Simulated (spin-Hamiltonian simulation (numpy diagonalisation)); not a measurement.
# Zero-field µSR signal of a muon near ³¹P

Without an applied field, a muon's spin precesses in the fields of nearby nuclear moments. The curve is computed for a muon at rest with two ³¹P nuclei on opposite sides, both 1.49 Å away, averaged over a powder.

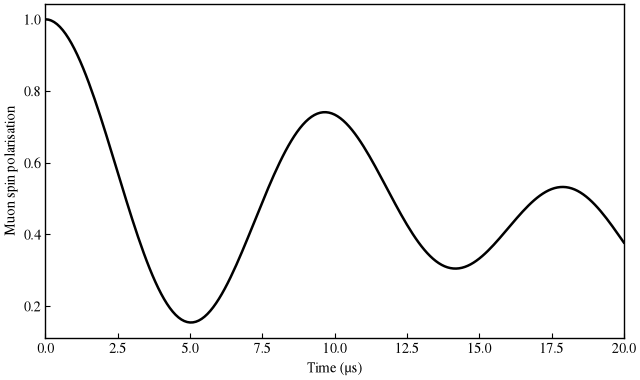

The polarisation first falls to 0.15 at 5.0 µs. Several frequencies overlap in the signal; the strongest parts are near 0.11 and 0.08 MHz. They scale with the dipolar frequency (μ₀/4π) h γ_μ γ_n / r³, 0.046 MHz for the ³¹P nuclei, and so with 1/r³: with all distances 1 % longer the oscillation would be about 3 % slower.
